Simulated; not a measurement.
## Electronic structure of C2H6Cl2Ti (SMILES [CH3][Ti]([CH3])([Cl])[Cl]) in real space

Input

```
crystal:
  periodic: [false, false, false]
  atoms:
    - {symbol: C, position_ang: [-1.475376, 0.088204, 0.302472]}
    - {symbol: C, position_ang: [1.490267, -1.058463, 0.347441]}
    - {symbol: Cl, position_ang: [0.238836, -0.001459, -2.646173]}
    - {symbol: Cl, position_ang: [1.097376, 2.327173, 0.192247]}
    - {symbol: Ti, position_ang: [0.358618, 0.390792, -0.499969]}
    - {symbol: H, position_ang: [-1.410063, 0.198967, 1.397737]}
    - {symbol: H, position_ang: [-2.171400, 0.838246, -0.109540]}
    - {symbol: H, position_ang: [-1.817855, -0.926092, 0.037447]}
    - {symbol: H, position_ang: [2.523038, -0.968412, -0.029231]}
    - {symbol: H, position_ang: [1.477999, -0.926524, 1.442247]}
    - {symbol: H, position_ang: [1.075730, -2.042873, 0.073339]}
basis:
  gaussian: {orbitals: def2-SVPD}
total_charge: 0
hamiltonian: {xc: {name: PBE0}}
output: {forces: true, orbitals: {seedname: orbitals}}
```

Run with:

```sh
dft run input.yaml --threads 2 --pin off --max-ram 5220MiB --events-out events.jsonl --progress --plain --runs-dir runs
```

Geometry: PBE0-D4/def2-SVP.

The calculation used isolated molecule in a Gaussian basis; Kohn-Sham density functional theory, functional PBE0.

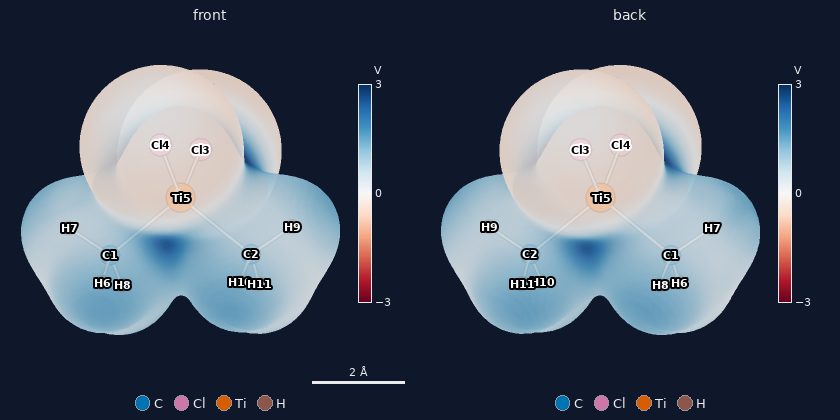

Figure 1. The molecular electrostatic potential painted on the density surface at 0.004 e/bohr³, seen from the front and from behind; the colour scale runs from red (negative) to blue (positive).

Question: Where is the surface potential most negative and most positive?

Answer: The most negative region (about −0.4 V) lies over Cl3 and Cl4, the most positive (about +2.8 V) over Ti5.

Question: What dipole moment does the calculation give?

Answer: Its dipole moment is 2.13 D.

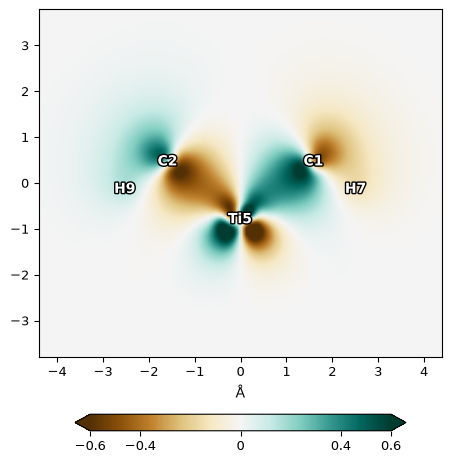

Figure 2. The HOMO−1 on the plane of atoms Ti5, C1 and H7 (values in Å⁻³ᐟ²; the overall sign is arbitrary).

Question: Describe this orbital and give its energy.

Answer: Its weight (Hirshfeld) is mainly on Ti5 (about 35 %), C1 (about 25 %) and C2 (about 25 %). Its energy is −8.61 eV.

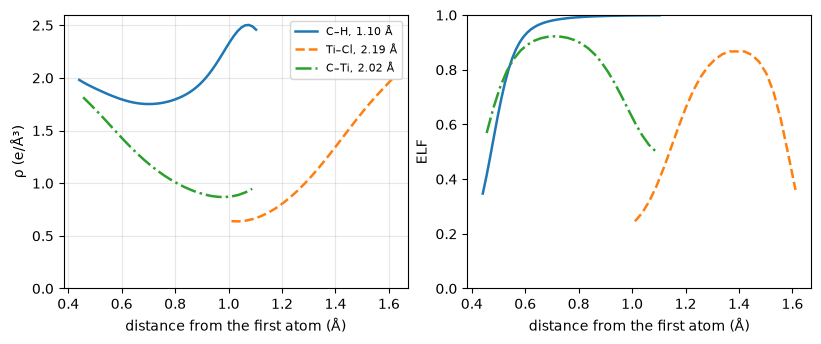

Figure 3. Electron density and ELF along straight lines between neighbouring atoms. The curves leave out the atomic cores.

Question: What can be read from the curves?

Answer: C–H (1.10 Å): ρ is about 1.8 e/Å³ halfway; the ELF climbs to about 1 towards the hydrogen, as it does in any bond to H; an ordinary covalent bond to hydrogen.
Ti–Cl (2.19 Å): ρ at the midpoint is about 0.66 e/Å³; the ELF peaks at about 0.85 in the valence shell of Cl, 0.8 Å from its nucleus, and is about 0.40 at the midpoint.
C–Ti (2.02 Å): ρ is about 0.87 e/Å³ halfway; the ELF peaks at about 0.90 in the valence shell of C, 0.7 Å from its nucleus, and is about 0.60 at the midpoint.

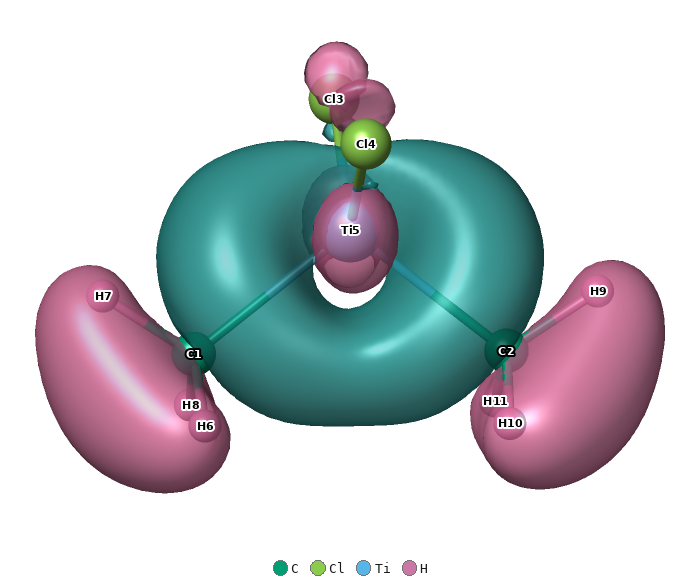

Figure 4. The HOMO at ±0.08 Å⁻³ᐟ² (teal and pink are the two phases), seen across its widest extent.

Question: Describe this orbital and give its energy.

Answer: Its weight (Hirshfeld) is mainly on Ti5 (about 30 %), C1 (about 25 %) and C2 (about 25 %). Its energy is −8.59 eV.

The run behind this (11 atoms in its input) took 9.3 s of wall time on 2 threads of Arm Neoverse V2. The host was shared, so the time is rough. The program was a development build.
